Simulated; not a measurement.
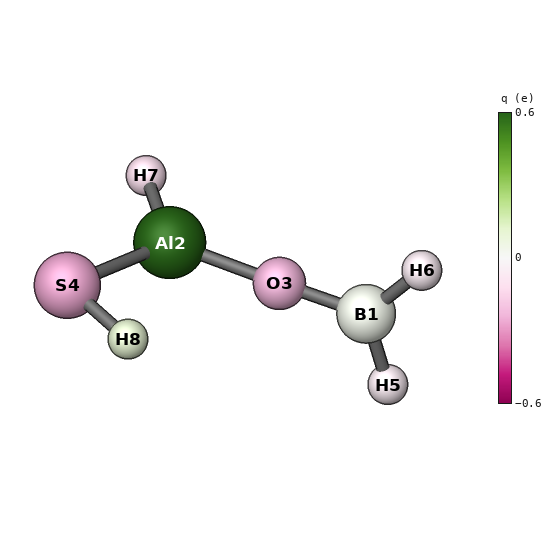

Atoms are coloured by their Mulliken charges. The computed structure is the end point of a PBE-D4/def2-SVP optimisation. No frequency run is at hand to confirm it as a minimum. Level of theory: RKS PBE-D4/def2-SVP.

> Which atom carries the highest charge (most positive or least negative)?

Al2 (0.59 e).

> And the lowest?

S4 (−0.27 e).

Give the Mulliken charges atom by atom.

```csv
atom,value (e)
B1,0.03
Al2,0.59
O3,−0.24
S4,−0.27
H5,−0.05
H6,−0.05
H7,−0.11
H8,0.11
```

Mulliken values depend strongly on the basis set and can even reverse the polarity of a bond.

The run behind this (8 atoms in its input) needed 55 s on 2 threads of Arm Neoverse V1. The host was shared, and the program was a development build.
